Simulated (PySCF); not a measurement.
**C2H2F2Si: single-point calculation**

- system: C2H2F2Si, SMILES C#C[SiH](F)F
- method: MP2/cc-pVTZ, RHF (PySCF 2.14.0)

The geometry comes from this level: PBE0-D4/def2-TZVP.

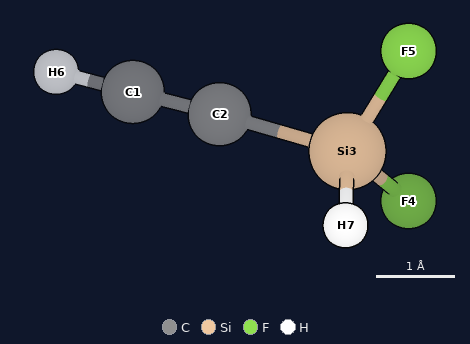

Fig. 1: The input geometry (ball-and-stick view, seen at a tilt; atoms are numbered from 1 in the order of the input). Bond lengths as drawn: C–C 1.21 Å, C–H 1.07 Å, C–Si 1.81 Å, F–Si 1.58 Å and H–Si 1.47 Å.

### The input (calc.py)
```python
# C#C[SiH](F)F
from pyscf import gto, scf, mp

system = gto.M(
    atom='''
C      0.035527     1.735713     3.273951
C     -0.004157     0.665751     1.264227
Si     0.082770    -0.949965    -1.743839
F     -1.559969    -3.440813    -1.565449
F     -1.152355     0.798220    -3.830475
H      0.057070     2.683978     5.052561
H      2.656955    -1.621385    -2.537335
''',
    spin=0,
    basis='cc-pvtz',
    unit='bohr',
    verbose=3,
    max_memory=1860,
)

hf = scf.RHF(system)
hf.conv_tol = 1e-10
hf.kernel()
if not hf.converged:
    hf = hf.newton().run(hf.mo_coeff, hf.mo_occ)

pt = mp.MP2(hf, frozen=9).run()
energy = pt.e_tot
print(f'total energy: {energy:.8f} hartree')
```

Run as:
```bash
OMP_NUM_THREADS=1 python calc.py
```

### Output
```
converged SCF energy = -564.917635146004
E(RMP2) = -565.830203360168  E_corr = -0.912568214164317
E(SCS-RMP2) = -565.813612659428  E_corr = -0.895977513424673
total energy: -565.83020336 hartree
```

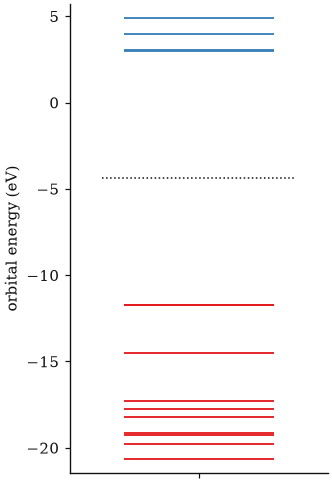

Fig. 2: Orbital energies near the frontier (SCF reference); the dotted line parts filled from empty levels, and levels within 0.02 eV of each other stand side by side. Highest filled −11.71 eV, lowest empty 2.98 eV, 14.69 eV apart.

### Key numbers

| quantity | value |
| --- | --- |
| outcome | converged |
| total energy | −565.830203 hartree |
| SCF energy | −564.917635 hartree |
| correlation energy | −0.912568 hartree |
| basis functions | 182 |
| HOMO of the SCF reference | −11.71 eV |
| LUMO of the SCF reference | 2.98 eV |
| hardware | 1 thread of Arm Neoverse V1, 24 GiB of memory available, shared host |
| wall time | 21 s |
| peak memory | 1.5 GiB |
